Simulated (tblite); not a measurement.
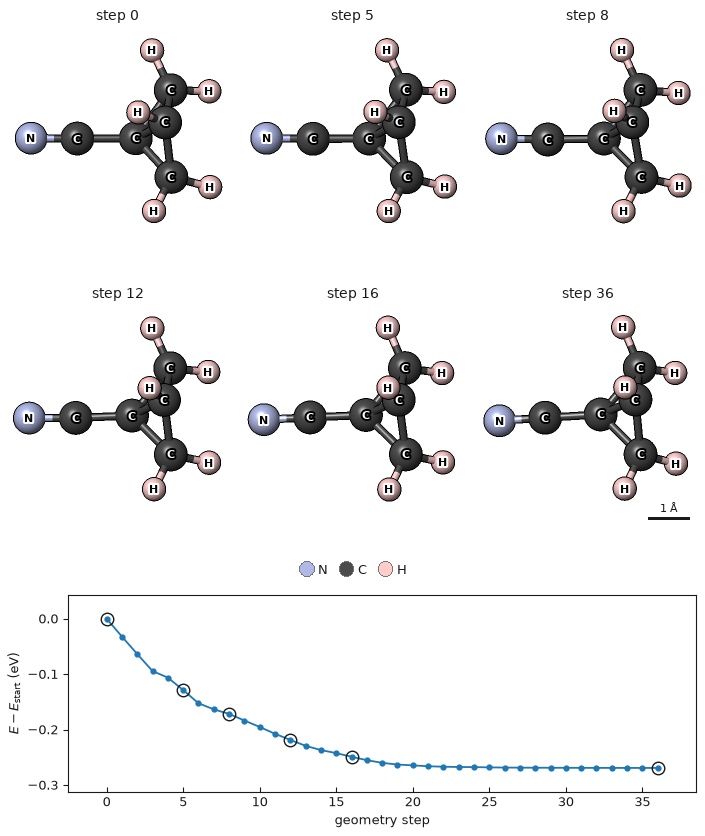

Frames of a relaxation of C₅H₅N, marked on the history of the run. A ball-and-stick model, seen at a tilt.

The calculation used GFN2-xTB geometry optimisation, gas phase in tblite. 

Q: What happens along the run?

A: After 36 geometry steps the energy has fallen by 0.269 eV. The atom that moves furthest after the best rigid fit is an H atom (0.48 Å). By element the largest moves are H 0.48 Å, N 0.38 Å, C 0.22 Å. Some distances before and after: C–C 1.446 → 1.390 Å, C–C 1.470 → 1.508 Å, C–C 1.535 → 1.504 Å, C–C 1.478 → 1.490 Å. Among the angles between lasting bonds that change: C–C–C 116.4° → 134.6°, C–C–H 114.1° → 131.6°, C–C–C 125.1° → 131.9°. From step 0 to 5: an H atom moves most (0.07 Å), energy −0.129 eV. From step 5 to 8: an H atom moves most (0.13 Å), energy −0.043 eV. From step 8 to 12: an H atom moves most (0.14 Å), energy −0.047 eV. From step 12 to 16: the N atom moves most (0.12 Å), energy −0.030 eV. From step 16 to 36: the N atom moves most (0.09 Å), energy −0.020 eV.

```tsv
step	E − E(0), eV
0	0.0000
1	-0.0323
2	-0.0638
3	-0.0945
4	-0.1064
5	-0.1287
6	-0.1526
7	-0.1636
8	-0.1718
9	-0.1837
10	-0.1954
11	-0.2077
13	-0.2294
14	-0.2370
15	-0.2426
17	-0.2553
18	-0.2601
20	-0.2646
21	-0.2662
22	-0.2671
24	-0.2678
25	-0.2683
26	-0.2686
28	-0.2689
29	-0.2690
31	-0.2691
32	-0.2692
33	-0.2692
35	-0.2693
36	-0.2693
```
